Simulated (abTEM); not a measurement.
# Intensity of 002 against tilt in AgBr

AgBr in the cubic space group Fm3̄m; a = 5.860 Å. A beam of 200 keV electrons is tilted in steps through the Bragg condition of 002 (1.0 on the axis, a tilt of 4.28 mrad), in a multislice simulation (abTEM) with the atoms at rest. It is also turned 55 mrad off the zone axis [110], so that at the Bragg condition 85 % or more of the intensity stays in the row of reflections through the direct beam and 002.

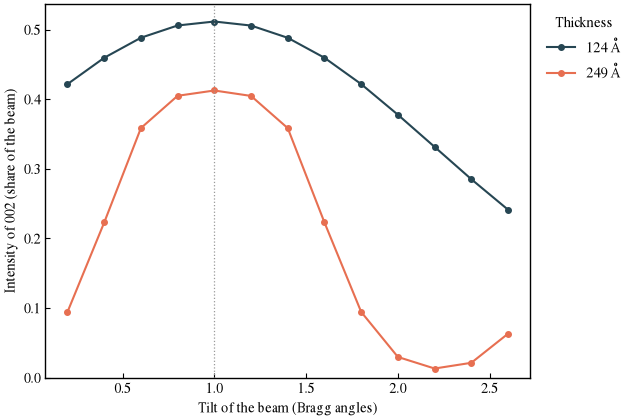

Behind 124 Å the curve is a single broad hump of 51 %. Behind 249 Å the highest value shown is 41 %, at the Bragg condition.

Cost of the run (abTEM, rocking curves, AgBr): 33 s of wall time on 1 thread of Arm Neoverse V2, shared host.
